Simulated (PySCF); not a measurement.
# OsBr4: ligand-field states

Wanted: ligand-field states for OsBr4.

Programs: PySCF 2.14.0, with routines of our own; each step states its level. All values are computed. Atoms count from 0.

## 1. The system as given

5 atoms, charge 0, states of the metal's open shell are computed; geometry from: model geometry, bond lengths from ionic radii.

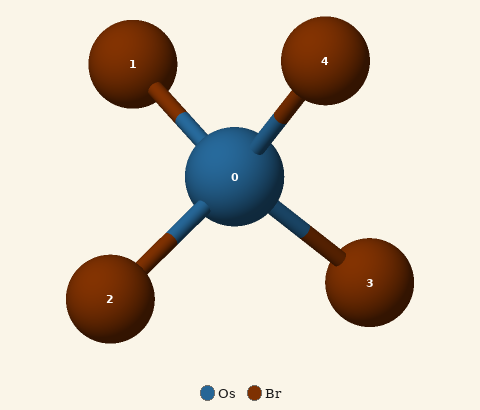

The starting geometry (osmium blue, bromine brown); sticks join atoms by distance alone.

## 2. Ligand-field states: state-averaged CASSCF

What the job is given:

```
{"job": {"kind": "lf", "basis": {"metal": "x2c-TZVPall", "ligand": "x2c-SVPall"}, "nevpt": true}, "charge": 0, "metal": "Os", "open_shell": "d4"}
Os     0.000000     0.000000     0.000000
Br     1.368320     1.368320     1.368320
Br    -1.368320    -1.368320     1.368320
Br    -1.368320     1.368320    -1.368320
Br     1.368320    -1.368320    -1.368320
```

With the program's defaults for keys left out, this is: state-averaged CASSCF of the metal d shell, SC-NEVPT2 on the averaged canonical orbitals, state-interaction spin-orbit coupling.

On the command line:

```bash
OMP_NUM_THREADS=1 python lf_run.py task.json out
```

One launch serves the whole session: the jobs run in the order shown.

The log of the run:

```text
basis functions 209, electrons 216, active (4e, 5o)
stage 1: DIIS on the effective Fock matrix, level shift 0.30
cycle   1  E = -27667.2340674873  dE = -2.767e+04  max|g| = 9.481e-01
cycle   2  E = -27666.9069454884  dE =  3.271e-01  max|g| = 6.903e-01
cycle   3  E = -27667.9020051128  dE = -9.951e-01  max|g| = 4.787e-01
cycle   4  E = -27668.2457933247  dE = -3.438e-01  max|g| = 3.707e-01
cycle   5  E = -27668.2925068622  dE = -4.671e-02  max|g| = 3.173e-01
cycle   6  E = -27668.3629689688  dE = -7.046e-02  max|g| = 1.816e-01
cycle   7  E = -27668.3879182455  dE = -2.495e-02  max|g| = 1.016e-01
cycle   8  E = -27668.3977651865  dE = -9.847e-03  max|g| = 5.238e-02
cycle   9  E = -27668.4004806090  dE = -2.715e-03  max|g| = 3.056e-02
cycle  10  E = -27668.4008770672  dE = -3.965e-04  max|g| = 2.622e-02
cycle  11  E = -27668.4015314100  dE = -6.543e-04  max|g| = 1.416e-02
...
cycle  32  E = -27668.4018013109  dE = -1.039e-08  max|g| = 1.307e-04
cycle  33  E = -27668.4018013176  dE = -6.741e-09  max|g| = 1.112e-04
cycle  34  E = -27668.4018013220  dE = -4.424e-09  max|g| = 9.267e-05
cycle  35  E = -27668.4018013251  dE = -3.038e-09  max|g| = 7.521e-05
cycle  36  E = -27668.4018013273  dE = -2.183e-09  max|g| = 6.284e-05
cycle  37  E = -27668.4018013288  dE = -1.532e-09  max|g| = 5.499e-05
cycle  38  E = -27668.4018013299  dE = -1.102e-09  max|g| = 4.629e-05
cycle  39  E = -27668.4018013306  dE = -7.567e-10  max|g| = 3.701e-05
cycle  40  E = -27668.4018013312  dE = -5.239e-10  max|g| = 3.145e-05
stage 2: quasi-Newton rotations from the point of smallest gradient
cycle  43  E = -27668.4018013321  dE = -9.386e-10  max|g| = 9.734e-06
converged average energy = -27668.4018013321

 mult deg   label        CASSCF/cm-1   NEVPT2/cm-1
   1   1   1A1                 0.0           0.0
   3   3   3T1              4600.6        7113.6
   5   3   5T2              2856.2        8217.0
   3   3   3T2              6476.9        8915.1
   1   3   1T1              8708.1       10963.8
   1   3   1T2             14243.9       15686.8
   3   2   3E              13342.6       16811.1
   3   3   3T1             13875.2       17731.6
   3   3   3T2             14175.5       17897.3
   3   3   3T1             16742.0       19703.9
   3   3   3T2             18424.4       20842.7
   5   2   5E              15076.7       21118.7
   1   2   1E              18377.8       21700.2
   1   3   1T2             19330.0       21746.1
   1   1   1A1             18800.4       21856.2
   3   1   3A2             20790.1       23326.6
   1   1   1A2             21164.0       23661.7
   1   3   1T1             22866.6       25174.1
   1   3   1T2             24711.0       26211.5
   3   3   3T1             23725.3       27391.8
   1   2   1E              26577.2       27821.8
   3   3   3T1             27044.7       28375.5
   3   3   3T2             25711.8       28952.0
   3   2   3E              25770.3       29866.5
   3   1   3A1             27971.9       30885.9
   1   3   1T2             28559.3       31071.4
   1   2   1E              30261.0       32235.3
   3   2   3E              31054.8       32750.4
   1   3   1T2             34090.6       33426.1
   3   1   3A2             34316.3       33754.2
   1   1   1A2             32556.6       34359.6
   1   3   1T1             33515.7       34550.3
   1   1   1A1             34283.1       35583.7
   3   3   3T2             36569.7       35813.0
   3   3   3T1             36697.2       36256.9
   1   1   1A1             41208.8       38963.2
   1   2   1E              43276.3       39539.3
   1   3   1T1             41472.8       39954.3
   1   3   1T2             39911.6       40404.6
   3   3   3T1             42227.4       42343.6
   1   2   1E              46631.0       45454.6
   1   3   1T2             54865.3       49419.6
   1   1   1A1             65012.9       55725.6

spin-orbit levels / cm-1
      0.00  x1  1A1 0.55 3T1 0.36 5T2 0.06
   7400.74  x3  3T1 0.51 5T2 0.44
   8177.91  x1  5T2 0.42 1A1 0.33 3T1 0.12
   9025.39  x3  3T1 0.51 5T2 0.44
   9507.16  x2  3T1 0.51 5T2 0.40
  10465.91  x3  3T2 0.59 5T2 0.31 3A2 0.03
  10471.25  x3  3T2 0.44 5T2 0.43 1T1 0.06
  11038.80  x2  3T2 0.50 3T1 0.23 5T2 0.18
  11227.11  x1  3T2 0.90 3T2 0.04 3T2 0.03
  12940.32  x3  1T1 0.54 5T2 0.23 3T1 0.11
  13849.33  x3  5T2 0.66 3T2 0.15 3T1 0.14
  14358.67  x3  5T2 0.46 3T1 0.27 3T2 0.11
  14471.49  x3  5T2 0.49 3T1 0.28 3T2 0.11
  15363.43  x1  5T2 0.44 3T1 0.34 1A1 0.10
  15467.69  x3  5T2 0.35 3T2 0.30 3T1 0.17
  15579.45  x2  3T2 0.39 5T2 0.35 3T1 0.15
  17257.19  x3  1T2 0.52 3E 0.15 3T2 0.12
  20983.11  x1  3T1 0.48 5E 0.29 3T1 0.12
  21007.71  x2  3T1 0.51 5E 0.18 3T2 0.18
  21121.83  x3  3E 0.33 3T1 0.25 3T2 0.19
  21172.07  x3  3E 0.75 3T1 0.05 3T2 0.04
  21799.81  x3  3T1 0.28 5E 0.26 1T1 0.15
  21878.56  x3  3E 0.37 3T1 0.31 3T2 0.14
  21977.21  x1  3T2 0.85 3T2 0.05 3T2 0.04
  22021.81  x3  3T2 0.51 3T1 0.22 5E 0.10
  22046.34  x1  3T1 0.37 3T1 0.36 3T1 0.07
```

It took 2 min on 1 thread of Intel Xeon Platinum 8259CL at 2.50GHz, shared host; peak memory 0.68 GiB.

Warnings kept with the result: strongly covalent, metal-shell active space is small for this complex.

Key values:

```tsv
quantity	value
spin-orbit constant ζ	2293 cm⁻¹
```

Powder susceptibility:

```tsv
T (K)	χT (cm³ K/mol)	μ(eff)
2	0.000	0.05
5	0.001	0.08
10	0.002	0.11
20	0.003	0.16
30	0.005	0.20
50	0.008	0.25
75	0.012	0.31
100	0.016	0.36
150	0.024	0.44
200	0.032	0.51
250	0.040	0.57
300	0.048	0.62
```

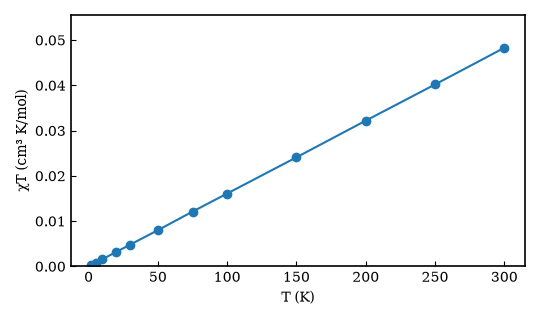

χT against temperature.

## 3. Ligand-field states: state-averaged CASSCF (angle to the S4 axis at 45°)

What the job is given:

```
{"job": {"kind": "lf", "basis": {"metal": "x2c-TZVPall", "ligand": "x2c-SVPall"}, "nevpt": true, "reuse": true}, "charge": 0, "metal": "Os", "open_shell": "d4"}
Os     0.000000     0.000000     0.000000
Br     1.185000     1.185000     1.675843
Br    -1.185000    -1.185000     1.675843
Br    -1.185000     1.185000    -1.675843
Br     1.185000    -1.185000    -1.675843
```

Method: state-averaged CASSCF of the metal d shell, SC-NEVPT2 on the averaged canonical orbitals, state-interaction spin-orbit coupling.

The log of the run:

```text
basis functions 209, electrons 216, active (4e, 5o)
start from the orbitals of the previous structure
stage 1: DIIS on the effective Fock matrix, level shift 0.30
cycle   1  E = -27663.5046245885  dE = -2.766e+04  max|g| = 1.101e+02
cycle   2  E = -27668.0314071361  dE = -4.527e+00  max|g| = 6.104e-01
cycle   3  E = -27668.3197996588  dE = -2.884e-01  max|g| = 1.930e-01
cycle   4  E = -27668.3588876227  dE = -3.909e-02  max|g| = 9.115e-02
cycle   5  E = -27668.3749450955  dE = -1.606e-02  max|g| = 4.257e-02
cycle   6  E = -27668.3778645642  dE = -2.919e-03  max|g| = 3.056e-02
cycle   7  E = -27668.3792042693  dE = -1.340e-03  max|g| = 1.696e-02
cycle   8  E = -27668.3796018709  dE = -3.976e-04  max|g| = 1.025e-02
cycle   9  E = -27668.3797481335  dE = -1.463e-04  max|g| = 5.848e-03
cycle  10  E = -27668.3797963595  dE = -4.823e-05  max|g| = 3.326e-03
cycle  11  E = -27668.3798093056  dE = -1.295e-05  max|g| = 1.827e-03
cycle  12  E = -27668.3798136941  dE = -4.388e-06  max|g| = 9.835e-04
cycle  13  E = -27668.3798149513  dE = -1.257e-06  max|g| = 5.242e-04
cycle  14  E = -27668.3798154291  dE = -4.778e-07  max|g| = 3.368e-04
cycle  15  E = -27668.3798156416  dE = -2.125e-07  max|g| = 2.199e-04
cycle  16  E = -27668.3798157140  dE = -7.243e-08  max|g| = 1.664e-04
cycle  17  E = -27668.3798157512  dE = -3.713e-08  max|g| = 1.320e-04
cycle  18  E = -27668.3798157718  dE = -2.062e-08  max|g| = 9.945e-05
cycle  19  E = -27668.3798157819  dE = -1.015e-08  max|g| = 7.823e-05
cycle  20  E = -27668.3798157869  dE = -4.959e-09  max|g| = 6.838e-05
cycle  21  E = -27668.3798157903  dE = -3.372e-09  max|g| = 6.223e-05
cycle  22  E = -27668.3798157928  dE = -2.499e-09  max|g| = 5.251e-05
cycle  23  E = -27668.3798157945  dE = -1.783e-09  max|g| = 4.001e-05
cycle  24  E = -27668.3798157958  dE = -1.226e-09  max|g| = 3.005e-05
cycle  25  E = -27668.3798157966  dE = -7.894e-10  max|g| = 2.644e-05
cycle  26  E = -27668.3798157971  dE = -5.421e-10  max|g| = 2.178e-05
cycle  27  E = -27668.3798157975  dE = -3.893e-10  max|g| = 1.729e-05
cycle  28  E = -27668.3798157978  dE = -2.838e-10  max|g| = 1.504e-05
cycle  29  E = -27668.3798157979  dE = -1.783e-10  max|g| = 1.274e-05
cycle  30  E = -27668.3798157981  dE = -1.237e-10  max|g| = 1.179e-05
cycle  31  E = -27668.3798157981  dE = -7.640e-11  max|g| = 1.092e-05
cycle  32  E = -27668.3798157982  dE = -6.912e-11  max|g| = 1.040e-05
cycle  33  E = -27668.3798157982  dE = -2.910e-11  max|g| = 9.460e-06
converged average energy = -27668.3798157982

 mult deg   label        CASSCF/cm-1   NEVPT2/cm-1
   1   1   1A1                 0.0           0.0
   3   1   3A2              -356.8         816.2
   3   1   3B2               882.7        2698.6
   1   1   1A2              3861.6        4984.6
   5   2   5E                 85.7        6017.6
   3   1   3B1              4337.5        6970.1
   1   1   1A1              8408.1       10454.5
   1   1   1B2             10555.0       10656.1
   3   2   3E               7731.1       11624.8
   3   2   3E               9149.6       12867.1
   1   1   1B1             13771.3       15198.7
   1   2   1E              11835.2       15350.6
   3   2   3E              11312.3       15542.9
   3   2   3E              12015.7       16580.1
   3   2   3E              14260.7       17835.3
   5   1   5B2             11240.9       17969.1
   1   2   1E              15172.1       18889.3
   3   2   3E              15663.7       19396.6
   1   2   1E              18430.3       20470.4
   1   2   1E              19373.7       22661.4
   3   2   3E              19617.9       22972.8
   5   1   5A1             15634.9       23555.3
   1   1   1A1             22617.8       23895.8
   5   1   5B1             17473.6       24167.3
   1   2   1E              22795.0       25187.3
   3   1   3A1             20957.9       25675.2
   3   2   3E              24056.7       26118.5
   3   1   3A2             20913.7       26715.8
   3   1   3B2             21860.4       26779.1
   3   1   3A2             22455.3       27148.0
   1   2   1E              24885.1       27425.9
   3   2   3E              26890.6       28183.6
   3   1   3B1             24336.6       28831.2
   1   1   1B1             24932.9       30229.2
   3   1   3B2             25221.3       30456.3
   1   1   1B2             26009.2       30630.1
   3   1   3A2             26085.0       30785.2
   1   2   1E              31447.1       31022.5
   1   1   1A1             27666.5       31223.7
   3   1   3B2             27836.4       31231.3
   3   1   3B1             27726.9       32467.1
   3   1   3A1             26760.6       32689.5
   1   2   1E              33204.8       33437.7
   1   1   1A2             29400.2       33524.8
   3   1   3A1             29295.3       33585.0
   1   1   1B2             28899.0       33744.7
   1   1   1B1             30114.9       34004.8
   1   1   1B2             30948.2       34184.0
   3   1   3A2             29906.7       34479.5
   1   1   1A1             31444.9       34610.8
   3   1   3A1             31769.7       34650.6
   3   1   3B1             33400.1       35976.2
   1   1   1B1             32354.4       36083.6
   1   1   1B1             34385.2       37109.6
   3   1   3B1             36753.6       37251.8
   3   1   3B2             37702.2       37780.7
   3   1   3A2             38092.4       38063.4
   1   1   1A1             35219.1       38262.2
   1   1   1A2             37620.9       38610.4
   1   1   1B2             37070.3       39782.1

spin-orbit levels / cm-1
      0.00  x1  3A2 0.42 1A1 0.38 3E 0.08
   4439.81  x2  3A2 0.76 5E 0.21
   5953.82  x2  3B2 0.71 3B1 0.16 5E 0.09
   6664.60  x1  3B2 0.83 5E 0.10 1B1 0.03
   6914.70  x1  1A1 0.49 3A2 0.24 5E 0.12
   8996.35  x1  1A2 0.85 3E 0.06 3E 0.05
   9643.97  x1  5E 0.77 3E 0.14
   9765.90  x2  5E 0.80 3E 0.11
  10010.69  x1  5E 0.42 3B1 0.38 1B2 0.12
  10451.14  x1  5E 0.58 3A2 0.16 3E 0.13
  10596.17  x1  5E 0.75 3E 0.10 3B2 0.07
  10615.34  x1  5E 0.43 3B1 0.31 1B2 0.10
  12156.27  x2  5E 0.78 3A2 0.19
  12352.64  x2  5E 0.89 3B2 0.07
  13204.49  x2  3B1 0.78 3B2 0.16
  15589.66  x1  3E 0.44 3E 0.19 1B2 0.14
  15702.30  x1  3E 0.57 5E 0.14 5B2 0.13
  15715.72  x1  1A1 0.34 3E 0.23 3E 0.11
  16013.88  x2  3E 0.48 1E 0.19 3E 0.10
  16104.18  x1  3E 0.55 3E 0.27 3E 0.06
  16249.32  x1  1A1 0.39 3E 0.19 1A1 0.08
  16869.55  x1  1B2 0.48 3B1 0.19 3E 0.12
  16903.23  x2  3E 0.50 1E 0.14 3E 0.13
  17822.18  x1  3E 0.68 3E 0.10 3E 0.05
  17837.08  x1  3E 0.71 3E 0.09 5E 0.05
  18105.65  x1  3E 0.44 3E 0.23 3E 0.09
  18139.97  x1  3E 0.46 3E 0.21 3E 0.09
  18605.31  x2  3E 0.34 3E 0.25 3E 0.18
  19902.31  x1  1B1 0.64 3E 0.15 3E 0.05
  20485.47  x1  3E 0.74 3E 0.18
```

It took 83 s on 1 thread of Intel Xeon Platinum 8259CL at 2.50GHz, shared host; peak memory 0.69 GiB.

Warnings kept with the result: strongly covalent, metal-shell active space is small for this complex.

In short:

```tsv
quantity	value
spin-orbit constant ζ	2295 cm⁻¹
```

Powder susceptibility:

```tsv
T (K)	χT (cm³ K/mol)	μ(eff)
2	0.001	0.06
20	0.005	0.20
100	0.024	0.44
300	0.072	0.76
```

## 4. Ligand-field states: state-averaged CASSCF (angle to the S4 axis at 50°)

What the job is given:

```
{"job": {"kind": "lf", "basis": {"metal": "x2c-TZVPall", "ligand": "x2c-SVPall"}, "nevpt": true, "reuse": true}, "charge": 0, "metal": "Os", "open_shell": "d4"}
Os     0.000000     0.000000     0.000000
Br     1.283770     1.283770     1.523407
Br    -1.283770    -1.283770     1.523407
Br    -1.283770     1.283770    -1.523407
Br     1.283770    -1.283770    -1.523407
```

With the program's defaults for keys left out, this is: state-averaged CASSCF of the metal d shell, SC-NEVPT2 on the averaged canonical orbitals, state-interaction spin-orbit coupling.

The log of the run:

```text
basis functions 209, electrons 216, active (4e, 5o)
start from the orbitals of the previous structure
stage 1: DIIS on the effective Fock matrix, level shift 0.30
cycle   1  E = -27666.6395192542  dE = -2.767e+04  max|g| = 6.912e+01
cycle   2  E = -27668.2723183892  dE = -1.633e+00  max|g| = 4.408e-01
cycle   3  E = -27668.3763183711  dE = -1.040e-01  max|g| = 1.473e-01
cycle   4  E = -27668.3899293346  dE = -1.361e-02  max|g| = 4.828e-02
cycle   5  E = -27668.3956360252  dE = -5.707e-03  max|g| = 3.058e-02
cycle   6  E = -27668.3966255360  dE = -9.895e-04  max|g| = 1.905e-02
cycle   7  E = -27668.3970874816  dE = -4.619e-04  max|g| = 1.124e-02
cycle   8  E = -27668.3972308419  dE = -1.434e-04  max|g| = 5.750e-03
cycle   9  E = -27668.3972718713  dE = -4.103e-05  max|g| = 3.003e-03
cycle  10  E = -27668.3972859515  dE = -1.408e-05  max|g| = 1.690e-03
cycle  11  E = -27668.3972897440  dE = -3.793e-06  max|g| = 9.433e-04
cycle  12  E = -27668.3972909535  dE = -1.210e-06  max|g| = 4.989e-04
cycle  13  E = -27668.3972913006  dE = -3.471e-07  max|g| = 2.898e-04
cycle  14  E = -27668.3972914479  dE = -1.473e-07  max|g| = 2.067e-04
cycle  15  E = -27668.3972915137  dE = -6.580e-08  max|g| = 1.474e-04
cycle  16  E = -27668.3972915395  dE = -2.578e-08  max|g| = 1.120e-04
cycle  17  E = -27668.3972915541  dE = -1.463e-08  max|g| = 8.430e-05
cycle  18  E = -27668.3972915616  dE = -7.465e-09  max|g| = 6.751e-05
cycle  19  E = -27668.3972915655  dE = -3.896e-09  max|g| = 5.511e-05
cycle  20  E = -27668.3972915679  dE = -2.430e-09  max|g| = 4.622e-05
cycle  21  E = -27668.3972915696  dE = -1.746e-09  max|g| = 3.850e-05
cycle  22  E = -27668.3972915707  dE = -1.059e-09  max|g| = 3.223e-05
cycle  23  E = -27668.3972915714  dE = -6.730e-10  max|g| = 2.831e-05
cycle  24  E = -27668.3972915719  dE = -5.093e-10  max|g| = 2.482e-05
cycle  25  E = -27668.3972915722  dE = -3.602e-10  max|g| = 2.151e-05
cycle  26  E = -27668.3972915725  dE = -2.983e-10  max|g| = 1.820e-05
cycle  27  E = -27668.3972915727  dE = -1.601e-10  max|g| = 1.597e-05
cycle  28  E = -27668.3972915728  dE = -1.273e-10  max|g| = 1.410e-05
cycle  29  E = -27668.3972915729  dE = -1.055e-10  max|g| = 1.290e-05
cycle  30  E = -27668.3972915731  dE = -1.201e-10  max|g| = 1.182e-05
cycle  31  E = -27668.3972915731  dE = -7.276e-11  max|g| = 1.039e-05
cycle  32  E = -27668.3972915732  dE = -6.912e-11  max|g| = 8.827e-06
converged average energy = -27668.3972915732

 mult deg   label        CASSCF/cm-1   NEVPT2/cm-1
   1   1   1A1                 0.0           0.0
   3   1   3A2              1991.8        4049.5
   3   1   3B2              3474.1        5440.7
   5   2   5E               1206.9        6683.3
   1   1   1A2              6132.2        8032.3
   3   2   3E               6045.4        8953.9
   3   2   3E               7919.6       10850.4
   3   1   3B1              8930.6       12086.4
   5   1   5B2              6809.3       12539.6
   1   1   1B2             12274.9       12674.4
   1   2   1E              10151.9       12745.5
   3   2   3E              12442.3       16309.5
   1   1   1A1             13386.7       16373.2
   3   2   3E              12803.1       16727.8
   1   2   1E              14887.7       17439.4
   3   2   3E              15585.2       18669.5
   3   2   3E              16734.6       19425.1
   1   1   1B1             17354.7       19591.5
   1   2   1E              18532.2       20469.5
   3   1   3A1             16930.2       20725.3
   5   1   5A1             14791.6       21324.2
   3   1   3A2             17120.3       21498.4
   3   1   3B2             17731.2       21781.3
   5   1   5B1             16043.8       22197.4
   3   1   3A2             19280.3       22742.9
   1   2   1E              21072.2       23665.2
   3   2   3E              21637.3       25149.3
   3   1   3B1             22026.5       25162.8
   3   1   3B2             22213.7       25307.3
   1   1   1B1             21819.0       25328.3
   1   1   1A1             22028.1       25336.0
   1   2   1E              23940.0       25397.9
   1   1   1B2             22297.1       25567.3
   3   2   3E              25012.3       26773.9
   1   1   1A1             27424.6       27983.5
   3   1   3A2             24815.8       28935.7
   1   1   1A2             26108.2       28987.0
   3   1   3B2             25618.7       29006.5
   1   2   1E              26749.1       29180.5
   1   1   1B2             26538.7       29252.3
   3   2   3E              27536.5       29565.5
   1   1   1B1             27614.5       29836.4
   3   1   3A1             25776.4       30346.1
   3   1   3B1             26429.9       30634.5
   1   1   1A1             28954.3       31216.6
   3   1   3A2             28943.8       31377.5
   3   1   3A1             28273.9       31503.5
   1   2   1E              32657.4       31949.9
   1   1   1B2             29315.5       32067.7
   3   1   3A1             30996.7       33012.1
   3   1   3B1             31810.2       33657.2
   1   1   1B1             31288.7       34000.6
   1   2   1E              33705.7       34468.6
   3   1   3B1             34982.5       34707.3
   1   1   1B1             33066.7       35121.5
   1   1   1A2             35083.9       35856.4
   1   1   1B2             36432.9       36060.2
   3   2   3E              35407.6       36060.6
   3   1   3A2             36664.8       36181.3
   3   1   3B2             36839.6       36285.8

spin-orbit levels / cm-1
      0.00  x1  1A1 0.51 3A2 0.23 3E 0.16
   5877.67  x2  3A2 0.58 5E 0.35
   7291.26  x1  1A1 0.32 5E 0.31 3A2 0.26
   7796.73  x2  3B2 0.68 5E 0.20 3B1 0.07
   8173.51  x1  3B2 0.65 5E 0.27
   8535.25  x1  5E 0.53 3E 0.35 5B2 0.06
   8988.68  x2  5E 0.61 3E 0.24 3A2 0.05
   9552.93  x1  5E 0.70 3E 0.22
   9955.35  x1  3A2 0.31 3E 0.30 5E 0.18
   9984.00  x1  5E 0.44 3E 0.28 3B2 0.18
  10501.12  x1  1A2 0.72 3E 0.11 3E 0.10
  12379.63  x1  3E 0.49 3E 0.12 1B2 0.10
  12385.62  x2  5E 0.78 3B2 0.16
  12517.31  x2  5E 0.60 3A2 0.29 3E 0.05
  12563.12  x1  5E 0.29 3E 0.24 5B2 0.23
  12792.72  x2  3E 0.37 3E 0.21 5B2 0.17
  12824.39  x1  3E 0.27 5B2 0.27 5E 0.18
  13129.61  x1  3E 0.58 3E 0.27 3E 0.03
  13405.10  x1  3B1 0.31 1B2 0.24 3E 0.17
  14357.69  x2  1E 0.42 3E 0.15 5E 0.13
  15156.40  x1  3E 0.45 3E 0.21 5E 0.14
  15415.95  x1  3E 0.41 5E 0.20 3E 0.16
  15559.78  x1  3E 0.33 3E 0.28 5E 0.18
  15645.91  x1  3E 0.33 3E 0.28 5E 0.20
  15808.75  x2  3E 0.25 3E 0.17 3B1 0.15
  17086.26  x2  3B1 0.70 3B2 0.10 3E 0.04
  17747.03  x1  5B2 0.80 3E 0.08 3E 0.06
  17917.69  x2  5B2 0.62 3E 0.10 3E 0.10
  18455.06  x1  3B1 0.50 1B2 0.37 3E 0.05
  18516.89  x1  5B2 0.52 3E 0.17 3E 0.15
```

Run time: 89 s. Hardware: 1 thread of Intel Xeon Platinum 8259CL at 2.50GHz, shared host; peak memory 0.68 GiB.

Warnings kept with the result: strongly covalent, metal-shell active space is small for this complex.

Key values:

```tsv
quantity	value
spin-orbit constant ζ	2294 cm⁻¹
```

Powder susceptibility:

```tsv
T (K)	χT (cm³ K/mol)	μ(eff)
2	0.000	0.05
20	0.004	0.17
100	0.018	0.38
300	0.054	0.66
```

(Part 1 of 3 ends here.)
